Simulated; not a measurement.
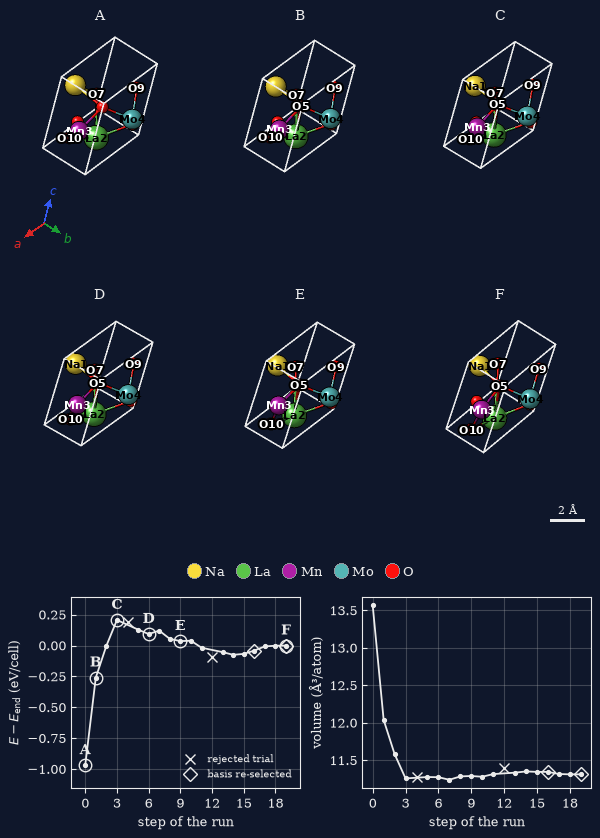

Frames of a relaxation of solid NaLaMnMoO$_{6}$ (a generated structure, set up in P1), marked on the history of the run. The picture is a ball-and-stick view of the cell of the calculation, seen from a free direction.

The run lets cell and atoms move.

Computed with Kohn-Sham DFT of a periodic cell, PBE, built-in PAW.

The input:
```yaml
crystal:
  lattice:
    - [5.43212, -0.0113, -0.00034]
    - [2.44365, 4.93484, -0.01855]
    - [0.1094, 2.68471, 5.04562]
  atoms:
    - { symbol: Na, position: [0.6974, 0.05972, 0.73638] }
    - { symbol: La, position: [0.41072, 0.51412, 0.00994] }
    - { symbol: Mn, position: [0.92147, 0.57866, 0.41655], spin: 4.0 }
    - { symbol: Mo, position: [0.21633, 0.9787, 0.33337], spin: 1.0 }
    - { symbol: O, position: [0.56869, 0.61375, 0.56391] }
    - { symbol: O, position: [0.40995, 0.05114, 0.05764] }
    - { symbol: O, position: [0.31236, 0.2107, 0.45135] }
    - { symbol: O, position: [0.04288, 0.86047, 0.1214] }
    - { symbol: O, position: [0.05836, 0.76646, 0.60633] }
    - { symbol: O, position: [0.86183, 0.36628, 0.20313] }
hamiltonian:
  xc: pbe
  pseudopotentials: { kind: paw }
magnetization:
  spin_polarized: true
kpoints:
  mp_grid: { grid: [4, 5, 4] }
scf:
  occupations: { method: fermi_dirac, width: 0.05 }
output:
  forces: true
  stress: true
  eigenvalues: true
relax:
  f_tol: 0.01
  max_steps: 40
  cell: { stress_tol: 0.05, p_target: 20.0 }
```

Run as
```bash
dft run input.yaml --threads 8 --pin off --max-ram 20480MiB --backend cpu --events-out ev --progress --plain --runs-dir out
```

Q: Describe the path.

A: The atom that moves furthest relative to the cell is an O atom (0.71 Å roughly along [0 −1 1]). By element the largest moves are O 0.71 Å, Na 0.20 Å, La 0.19 Å, Mn 0.13 Å, Mo 0.12 Å. The volume changes by −16.6 %, with a 5.432 → 5.354 Å (−1.4 %), b 5.507 → 5.354 Å (−2.8 %), c 5.716 → 5.505 Å (−3.7 %), α 64.8° → 60.9°, β 89.0° → 90.0°, γ 63.8° → 60.0°. Among the contacts that change: La–O 3.606 → 2.473 Å, Na–O 3.299 → 2.198 Å, La–O 2.567 → 3.254 Å, Mn–O 2.822 → 2.252 Å. New bonds form: La–O (3.61 → 2.47 Å), Na–O (3.30 → 2.20 Å). Bond angles that change, for instance: La–O–Mo 132.1° → 107.4°, O–Mn–O 135.2° → 111.2°, Na–O–La 100.5° → 76.9°. The space group (tolerance 0.01 Å) goes from P1 (No. 1) to R3 (No. 146). After 15 accepted moves (19 points after the start) the energy has risen by 0.968 eV per cell of the calculation. With the target pressure of 20 GPa, the enthalpy E + pV changes by −1.845 eV per cell of the calculation. The largest force component goes from 0.015 to 0.0043 eV/Å. The pressure goes from 0.01 to 19.98 GPa. The line search rejected the trial steps at points 4, 12 of the run. At 2 points the geometry stayed and the basis and grid were re-selected for the new cell (energy shift of 27.3 meV per cell of the calculation at most each time). Cost: 5.7 min on 8 threads of Arm Neoverse V1, on a shared host, peak memory 1 GiB. From step 0 to 1: an O atom moves most (0.07 Å), volume −11.3 %, energy +0.709 eV per cell of the calculation. From step 1 to 3: an O atom moves most (0.28 Å), volume −6.5 %, energy +0.466 eV per cell of the calculation. From step 3 to 6: an O atom moves most (0.14 Å), volume +0.1 %, energy −0.114 eV per cell of the calculation. From step 6 to 9: an O atom moves most (0.29 Å), volume +0.1 %, energy −57.2 meV per cell of the calculation. From step 9 to 19: an O atom moves most (0.22 Å), volume +0.2 %, energy −36.2 meV per cell of the calculation.
